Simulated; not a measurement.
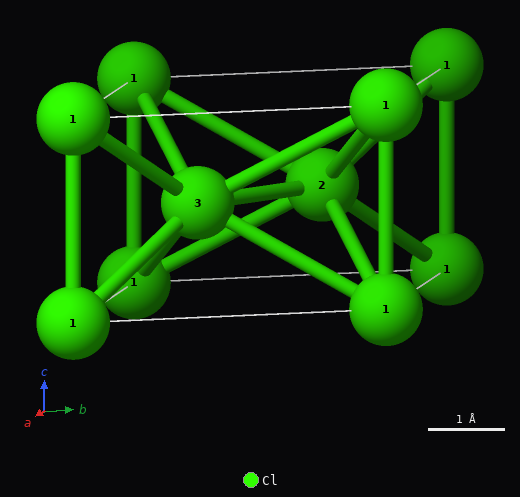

Fig. 1: The input geometry (ball-and-stick view of the cell of the calculation, seen slightly off an axis; atoms are numbered from 1 in the order of the input). An atom can appear more than once, as a periodic image. Near neighbours in the periodic cell (some may lie outside the picture): Cl has 14 Cl at 2.71 to 2.87 Å; Cl has 11 Cl at 2.52 to 2.87 Å.

# Geometry relaxation of Cl (part 1 of 3)

System: Cl (P6/mmm, 3 atoms in the cell).
Method: DFT, PBE, PAW with the program's default frozen-core files, scalar-relativistic, no spin polarisation.

The structure was built on a prototype by a generator; it need not be a known phase. Its volume is 0.70 times that of the source entry. It belongs to a series of runs on one base structure; here: omega relaxed under pressure, PAW files. Figures and captions count atoms from 1; the log counts them from 0 in places.

Input:
```yaml
crystal:
  lattice:
    - [4.3727235666, 0.0, 0.0]
    - [-2.1863617833, 3.7868896924, 0.0]
    - [0.0, 0.0, 2.7110886113]
  atoms:
    - { symbol: Cl, position: [0.0, 0.0, 0.0] }
    - { symbol: Cl, position: [0.3333333333, 0.6666666667, 0.5] }
    - { symbol: Cl, position: [0.6666666667, 0.3333333333, 0.5] }
kpoints:
  mp_grid: { grid: [8, 8, 11] }
scf:
  occupations: { method: fermi_dirac, width: 0.05 }
hamiltonian:
  xc: pbe
  pseudopotentials: { kind: paw }
output:
  forces: true
  stress: true
  eigenvalues: true
relax:
  f_tol: 0.005
  max_steps: 40
  cell: { p_target: 26.0, stress_tol: 0.03 }
```

Machine: 1 thread of Arm Neoverse V2, 112 GiB of memory available, shared host.

Run as:
```bash
dft run input.yaml --threads 1 --pin off --max-ram 3584MiB --backend cpu --events-out ev --progress --plain --runs-dir out
```

Output:
```
Engine: dft, aarch64-unknown-linux-gnu
Pseudopotentials: kind: paw
Pseudopotential: Cl, paw, valence charge 7, recommended cutoff 420 eV (normal), Cl.paw
Functional definition: PBE
  parameter kappa = 0.804
  parameter beta = 0.06672455060314922
  exchange = pbe_x(kappa = kappa, mu = beta*pi^2/3)
  correlation = pbe_c(beta = beta)
Crystal: 3 atoms, lattice volume = 44.893 Å³
Basis set: ecut = 420 eV, 903 PW (Γ), exchange–correlation on 60×60×40 points (8 copies of the dense FFT grid, shifted against one another)
Bands: 15, of which v1, the nominal top of the filled ones, is band 11 counted from 1 (10 counted from 0)
Symmetry: 24 space group operations
Space group: P6/mmm (ITA 191), of the structure as read, at distance tolerance 3.6e-5 Å
k-points: 60 of 704
Non-local potential: Cl, projectors of the file, l = 0: 2, l = 1: 2, l = 2: 2
PAW form: soft (Blöchl's): semilocal exchange-correlation on the pseudo side does not see the compensation charge
PAW one-centre angular grid: Cl, 110 points (default); XC on 64 Gauss nodes
Initial density: superposition of atomic densities (neutral atoms: chi_scale 0, normalization atom), corrected by the library's trained network
Initial wavefunctions: pseudopotential atomic-orbital guess
Functional: x = pbe(κ = 0.804, μ = 0.2195149727645171), c = pbe(β = 0.06672455060314922)
SCF iter   1: F=—  HF=-3234.587543 eV  |F-HF|=—  |Δ(HF+E_count)|=         —  Δρ=4.87e-3  dr2=5.11e-3  ethr=1.77e-3  ⟨swp⟩=7.2  Hψ=5351  notcnv=0
preconditioner: auto → none  [metal: Δε(μ)=0.007 eV  Ē_g=13.245 eV  σ=0.050 eV  W_gap=0.04  n_scr=8 (ndim 8)  ℏωp=25.4 eV  f_vac=0.000  D(μ)=3.22/eV (n_scr^D=32)  sad-step TF]
SCF iter   2: F=—  HF=-3234.586918 eV  |F-HF|=—  |Δ(HF+E_count)|=   6.25e-4  Δρ=2.56e-3  dr2=1.60e-3  ethr=2.44e-5  ⟨swp⟩=1.2  Hψ=1394  notcnv=0
SCF iter   3: F=—  HF=-3234.587100 eV  |F-HF|=—  |Δ(HF+E_count)|=   1.81e-4  Δρ=3.36e-4  dr2=2.29e-5  ethr=7.61e-6  ⟨swp⟩=2.1  Hψ=1521  notcnv=0
SCF iter   4: F=—  HF=-3234.587060 eV  |F-HF|=—  |Δ(HF+E_count)|=   3.91e-5  Δρ=7.06e-5  dr2=1.21e-6  ethr=1.09e-7  ⟨swp⟩=2.0  Hψ=1498  notcnv=0
SCF iter   5: F=—  HF=-3234.587062 eV  |F-HF|=—  |Δ(HF+E_count)|=   1.96e-6  Δρ=1.77e-5  dr2=1.22e-7  ethr=5.75e-9  ⟨swp⟩=2.2  Hψ=1528  notcnv=0
SCF iter   6: F=-3234.587062 eV  HF=-3234.587062 eV  |F-HF|=1.88e-9  |Δ(HF+E_count)|=   5.64e-8  Δρ=4.69e-6  dr2=6.24e-9  ethr=4.76e-10  ⟨swp⟩=4.8  Hψ=3409  notcnv=0
SCF 1 converged in 6 iterations: F = -3234.587062 eV  dr2 = 6.24e-9
  greatest PAW one-centre occupation: 0.932 electrons in one spin orbital (limit 2), on the Cl atom at site 2 (counted from 0), in its partial waves of l = 0
relax step   1: F+E_penalty+E_count = -3234.58706246 eV  Δ(F+E_penalty+E_count) = +0.000e0 eV  max|allowed force component| = 3.547e-17 eV/Å  Δτ_max = 0.0000 Å  P = +29.775 GPa  Ω = 44.893 Å³  (6 SCF iters, dr2 threshold 1.00e-7 eV, accepted)
Crystal: 3 atoms, lattice volume = 46.382 Å³
Basis set: ecut = 420 eV, 939 PW (Γ), exchange–correlation on 60×60×40 points (8 copies of the dense FFT grid, shifted against one another)
Initial density: handed on by an earlier stage of this run
Initial wavefunctions: those handed on with the density
iter 1 solved again at ethr=2.75e-5 eV; its pass at ethr=3.10e-3 eV (dr2=5.78e-3 eV) is discarded
SCF iter   1: F=—  HF=-3234.859007 eV  |F-HF|=—  |Δ(HF+E_count)|=         —  Δρ=4.35e-3  dr2=5.78e-3  ethr=2.75e-5  ⟨swp⟩=1.2  Hψ=5649  notcnv=0
preconditioner: auto → none  [metal: Δε(μ)=0.011 eV  Ē_g=13.137 eV  σ=0.050 eV  W_gap=0.06  n_scr=8 (ndim 8)  ℏωp=25.0 eV  f_vac=0.000  D(μ)=3.45/eV (n_scr^D=44)]
SCF iter   2: F=—  HF=-3234.857490 eV  |F-HF|=—  |Δ(HF+E_count)|=   1.52e-3  Δρ=1.29e-3  dr2=6.96e-4  ethr=2.75e-5  ⟨swp⟩=1.9  Hψ=1382  notcnv=0
SCF iter   3: F=—  HF=-3234.857375 eV  |F-HF|=—  |Δ(HF+E_count)|=   1.14e-4  Δρ=1.97e-4  dr2=2.18e-5  ethr=3.31e-6  ⟨swp⟩=1.7  Hψ=1314  notcnv=0
SCF iter   4: F=—  HF=-3234.857343 eV  |F-HF|=—  |Δ(HF+E_count)|=   3.20e-5  Δρ=3.45e-5  dr2=7.79e-7  ethr=1.04e-7  ⟨swp⟩=1.3  Hψ=1010  notcnv=0
iter 5 did not close the SCF: its close was put off for the readings that it lacked (scf_convergence_deferred on its scf_iter line)
SCF iter   5: F=-3234.857343 eV  HF=-3234.857343 eV  |F-HF|=3.92e-9  |Δ(HF+E_count)|=   7.98e-8  Δρ=3.25e-6  dr2=1.66e-9  ethr=3.71e-9  ⟨swp⟩=1.4  Hψ=1038  notcnv=0
SCF iter   6: F=-3234.857343 eV  HF=-3234.857343 eV  |F-HF|=2.16e-10  |Δ(HF+E_count)|=   4.40e-9  Δρ=7.60e-7  dr2=6.11e-11  ethr=7.93e-12  ⟨swp⟩=1.1  Hψ=2687  notcnv=0
SCF 2 converged in 6 iterations: F = -3234.857343 eV  dr2 = 6.11e-11
  greatest PAW one-centre occupation: 0.930 electrons in one spin orbital (limit 2), on the Cl atom at site 2 (counted from 0), in its partial waves of l = 0
relax step   2: F+E_penalty+E_count = -3234.85734323 eV  Δ(F+E_penalty+E_count) = -2.703e-1 eV  max|allowed force component| = 1.295e-16 eV/Å  Δτ_max = 0.0000 Å  P = +24.969 GPa  Ω = 46.382 Å³  energy of the carried Pulay correction = -3.319e-5 eV  (6 SCF iters, dr2 threshold 3.00e-7 eV, accepted)
Crystal: 3 atoms, lattice volume = 46.928 Å³
Basis set: ecut = 420 eV, 927 PW (Γ), exchange–correlation on 60×60×40 points (8 copies of the dense FFT grid, shifted against one another)
iter 1 solved again at ethr=6.90e-5 eV; its pass at ethr=3.10e-3 eV (dr2=1.45e-2 eV) is discarded
SCF iter   1: F=—  HF=-3234.991513 eV  |F-HF|=—  |Δ(HF+E_count)|=         —  Δρ=7.86e-3  dr2=1.45e-2  ethr=6.90e-5  ⟨swp⟩=1.0  Hψ=5779  notcnv=0
preconditioner: auto → none  [metal: Δε(μ)=0.017 eV  Ē_g=13.134 eV  σ=0.050 eV  W_gap=0.09  n_scr=8 (ndim 8)  ℏωp=24.8 eV  f_vac=0.000  D(μ)=3.51/eV (n_scr^D=44)]
SCF iter   2: F=—  HF=-3234.986967 eV  |F-HF|=—  |Δ(HF+E_count)|=   4.55e-3  Δρ=2.34e-3  dr2=1.21e-3  ethr=6.89e-5  ⟨swp⟩=1.9  Hψ=1336  notcnv=0
SCF iter   3: F=—  HF=-3234.986677 eV  |F-HF|=—  |Δ(HF+E_count)|=   2.90e-4  Δρ=2.69e-4  dr2=2.55e-5  ethr=5.75e-6  ⟨swp⟩=2.1  Hψ=1514  notcnv=0
SCF iter   4: F=—  HF=-3234.986645 eV  |F-HF|=—  |Δ(HF+E_count)|=   3.18e-5  Δρ=4.01e-5  dr2=2.92e-7  ethr=1.21e-7  ⟨swp⟩=1.1  Hψ=942  notcnv=0
iter 5 did not close the SCF: its close was put off for the readings that it lacked (scf_convergence_deferred on its scf_iter line)
SCF iter   5: F=-3234.986645 eV  HF=-3234.986645 eV  |F-HF|=6.75e-9  |Δ(HF+E_count)|=   1.62e-8  Δρ=3.96e-6  dr2=1.07e-8  ethr=1.39e-9  ⟨swp⟩=2.3  Hψ=1333  notcnv=0
SCF iter   6: F=-3234.986645 eV  HF=-3234.986645 eV  |F-HF|=3.41e-11  |Δ(HF+E_count)|=  2.42e-10  Δρ=9.97e-7  dr2=3.33e-10  ethr=5.09e-11  ⟨swp⟩=1.9  Hψ=2706  notcnv=0
SCF 3 converged in 6 iterations: F = -3234.986645 eV  dr2 = 3.33e-10
relax step   3: F+E_penalty+E_count = -3234.98664507 eV  Δ(F+E_penalty+E_count) = -1.293e-1 eV  max|allowed force component| = 1.480e-16 eV/Å  Δτ_max = 0.0000 Å  P = +23.165 GPa  Ω = 46.928 Å³  energy of the carried Pulay correction = -4.322e-5 eV  (6 SCF iters, dr2 threshold 3.00e-7 eV, accepted)
Crystal: 3 atoms, lattice volume = 47.152 Å³
Basis set: ecut = 420 eV, 915 PW (Γ), exchange–correlation on 60×60×40 points (8 copies of the dense FFT grid, shifted against one another)
iter 1 solved again at ethr=2.66e-4 eV; its pass at ethr=3.10e-3 eV (dr2=5.59e-2 eV) is discarded
SCF iter   1: F=—  HF=-3235.276658 eV  |F-HF|=—  |Δ(HF+E_count)|=         —  Δρ=1.54e-2  dr2=5.51e-2  ethr=2.66e-4  ⟨swp⟩=1.0  Hψ=6494  notcnv=0
preconditioner: auto → none  [metal: Δε(μ)=0.001 eV  Ē_g=13.146 eV  σ=0.050 eV  W_gap=0.00  n_scr=6 (ndim 8)  ℏωp=24.8 eV  f_vac=0.000  D(μ)=2.64/eV (n_scr^D=32)]
SCF iter   2: F=—  HF=-3235.258992 eV  |F-HF|=—  |Δ(HF+E_count)|=   1.77e-2  Δρ=4.90e-3  dr2=4.63e-3  ethr=2.62e-4  ⟨swp⟩=2.6  Hψ=1439  notcnv=0
SCF iter   3: F=—  HF=-3235.257851 eV  |F-HF|=—  |Δ(HF+E_count)|=   1.14e-3  Δρ=4.80e-4  dr2=3.76e-5  ethr=2.21e-5  ⟨swp⟩=2.9  Hψ=1561  notcnv=0
SCF iter   4: F=—  HF=-3235.257827 eV  |F-HF|=—  |Δ(HF+E_count)|=   2.40e-5  Δρ=5.28e-5  dr2=6.05e-7  ethr=1.79e-7  ⟨swp⟩=1.3  Hψ=1005  notcnv=0
iter 5 did not close the SCF: its close was put off for the readings that it lacked (scf_convergence_deferred on its scf_iter line)
SCF iter   5: F=-3235.257827 eV  HF=-3235.257827 eV  |F-HF|=2.65e-9  |Δ(HF+E_count)|=   1.34e-7  Δρ=4.42e-6  dr2=6.38e-9  ethr=2.88e-9  ⟨swp⟩=2.6  Hψ=1511  notcnv=0
SCF iter   6: F=-3235.257827 eV  HF=-3235.257827 eV  |F-HF|=4.77e-11  |Δ(HF+E_count)|=  1.59e-11  Δρ=5.15e-7  dr2=4.53e-11  ethr=3.04e-11  ⟨swp⟩=1.1  Hψ=2714  notcnv=0
the search or the solves at the SCF's close seem to have found levels that the self-consistency loop had missed (the run counts 2). By its estimate they hold under 1e-12 electrons; where the run keeps them, the occupations were computed again with them
SCF 4 converged in 6 iterations: F = -3235.257827 eV  dr2 = 4.53e-11
relax step   4: F+E_penalty+E_count = -3235.25782689 eV  Δ(F+E_penalty+E_count) = -2.712e-1 eV  max|allowed force component| = 8.956e-17 eV/Å  Δτ_max = 0.0000 Å  P = +22.188 GPa  Ω = 47.152 Å³  energy of the carried Pulay correction = -4.267e-5 eV  (6 SCF iters, dr2 threshold 3.00e-7 eV, accepted)
Crystal: 3 atoms, lattice volume = 46.189 Å³
Basis set: ecut = 420 eV, 879 PW (Γ), exchange–correlation on 60×60×40 points (8 copies of the dense FFT grid, shifted against one another)
iter 1 solved again at ethr=2.75e-4 eV; its pass at ethr=3.10e-3 eV (dr2=5.78e-2 eV) is discarded
SCF iter   1: F=—  HF=-3235.434832 eV  |F-HF|=—  |Δ(HF+E_count)|=         —  Δρ=1.28e-2  dr2=5.72e-2  ethr=2.75e-4  ⟨swp⟩=1.0  Hψ=6448  notcnv=0
preconditioner: auto → none  [metal: Δε(μ)=0.028 eV  Ē_g=13.353 eV  σ=0.050 eV  W_gap=0.14  n_scr=6 (ndim 8)  ℏωp=25.0 eV  f_vac=0.001  D(μ)=2.85/eV (n_scr^D=32)]
SCF iter   2: F=—  HF=-3235.421515 eV  |F-HF|=—  |Δ(HF+E_count)|=   1.33e-2  Δρ=2.83e-3  dr2=1.78e-3  ethr=2.72e-4  ⟨swp⟩=2.0  Hψ=1079  notcnv=0
SCF iter   3: F=—  HF=-3235.421204 eV  |F-HF|=—  |Δ(HF+E_count)|=   3.11e-4  Δρ=6.01e-4  dr2=6.31e-5  ethr=8.49e-6  ⟨swp⟩=2.1  Hψ=1520  notcnv=0
SCF iter   4: F=—  HF=-3235.421182 eV  |F-HF|=—  |Δ(HF+E_count)|=   2.15e-5  Δρ=1.04e-4  dr2=2.20e-6  ethr=3.00e-7  ⟨swp⟩=2.0  Hψ=1504  notcnv=0
iter 5 did not close the SCF: its close was put off for the readings that it lacked (scf_convergence_deferred on its scf_iter line)
SCF iter   5: F=-3235.421183 eV  HF=-3235.421183 eV  |F-HF|=3.19e-8  |Δ(HF+E_count)|=   8.43e-7  Δρ=1.23e-5  dr2=7.45e-8  ethr=1.05e-8  ⟨swp⟩=2.4  Hψ=1544  notcnv=0
SCF iter   6: F=-3235.421183 eV  HF=-3235.421183 eV  |F-HF|=3.03e-10  |Δ(HF+E_count)|=   1.41e-8  Δρ=2.73e-6  dr2=2.94e-9  ethr=3.55e-10  ⟨swp⟩=1.3  Hψ=2834  notcnv=0
SCF 5 converged in 6 iterations: F = -3235.421183 eV  dr2 = 2.94e-9
relax step   5: F+E_penalty+E_count = -3235.42118297 eV  Δ(F+E_penalty+E_count) = -1.634e-1 eV  max|allowed force component| = 7.093e-17 eV/Å  Δτ_max = 0.0000 Å  P = +25.650 GPa  Ω = 46.189 Å³  energy of the carried Pulay correction = -1.586e-5 eV  (6 SCF iters, dr2 threshold 3.00e-7 eV, accepted)
Crystal: 3 atoms, lattice volume = 45.647 Å³
Basis set: ecut = 420 eV, 859 PW (Γ), exchange–correlation on 60×60×40 points (8 copies of the dense FFT grid, shifted against one another)
iter 1 solved again at ethr=4.67e-4 eV; its pass at ethr=3.10e-3 eV (dr2=9.80e-2 eV) is discarded
SCF iter   1: F=—  HF=-3235.640486 eV  |F-HF|=—  |Δ(HF+E_count)|=         —  Δρ=1.71e-2  dr2=9.55e-2  ethr=4.67e-4  ⟨swp⟩=1.0  Hψ=6424  notcnv=0
preconditioner: auto → none  [metal: Δε(μ)=0.011 eV  Ē_g=13.617 eV  σ=0.050 eV  W_gap=0.05  n_scr=6 (ndim 8)  ℏωp=25.2 eV  f_vac=0.001  D(μ)=2.53/eV (n_scr^D=32)]
SCF iter   2: F=—  HF=-3235.612497 eV  |F-HF|=—  |Δ(HF+E_count)|=   2.80e-2  Δρ=5.21e-3  dr2=7.34e-3  ethr=4.55e-4  ⟨swp⟩=2.3  Hψ=1221  notcnv=0
SCF iter   3: F=—  HF=-3235.610767 eV  |F-HF|=—  |Δ(HF+E_count)|=   1.73e-3  Δρ=6.13e-4  dr2=1.77e-4  ethr=3.49e-5  ⟨swp⟩=2.6  Hψ=1594  notcnv=0
SCF iter   4: F=—  HF=-3235.610727 eV  |F-HF|=—  |Δ(HF+E_count)|=   4.01e-5  Δρ=4.55e-4  dr2=1.76e-4  ethr=8.44e-7  ⟨swp⟩=2.1  Hψ=1456  notcnv=0
SCF iter   5: F=—  HF=-3235.610709 eV  |F-HF|=—  |Δ(HF+E_count)|=   1.87e-5  Δρ=2.43e-4  dr2=4.87e-5  ethr=8.37e-7  ⟨swp⟩=1.0  Hψ=916  notcnv=0
SCF iter   6: F=—  HF=-3235.610701 eV  |F-HF|=—  |Δ(HF+E_count)|=   7.19e-6  Δρ=7.52e-5  dr2=4.86e-6  ethr=2.32e-7  ⟨swp⟩=1.0  Hψ=900  notcnv=0
SCF iter   7: F=-3235.610701 eV  HF=-3235.610701 eV  |F-HF|=5.94e-8  |Δ(HF+E_count)|=   7.01e-7  Δρ=8.39e-6  dr2=6.77e-8  ethr=1.43e-9  ⟨swp⟩=3.1  Hψ=3357  notcnv=0
SCF 6 converged in 7 iterations: F = -3235.610701 eV  dr2 = 6.77e-8
  greatest PAW one-centre occupation: 0.928 electrons in one spin orbital (limit 2), on the Cl atom at site 2 (counted from 0), in its partial waves of l = 0
relax step   6: F+E_penalty+E_count = -3235.61070070 eV  Δ(F+E_penalty+E_count) = -1.895e-1 eV  max|allowed force component| = 7.401e-17 eV/Å  Δτ_max = 0.0000 Å  P = +28.807 GPa  Ω = 45.647 Å³  energy of the carried Pulay correction = +1.994e-6 eV  (7 SCF iters, dr2 threshold 3.00e-7 eV, accepted)
```

Cost: the run behind this (3 atoms in its input) needed 33 s of wall time on one thread of Arm Neoverse V2. The machine was shared, and the program was a development build.
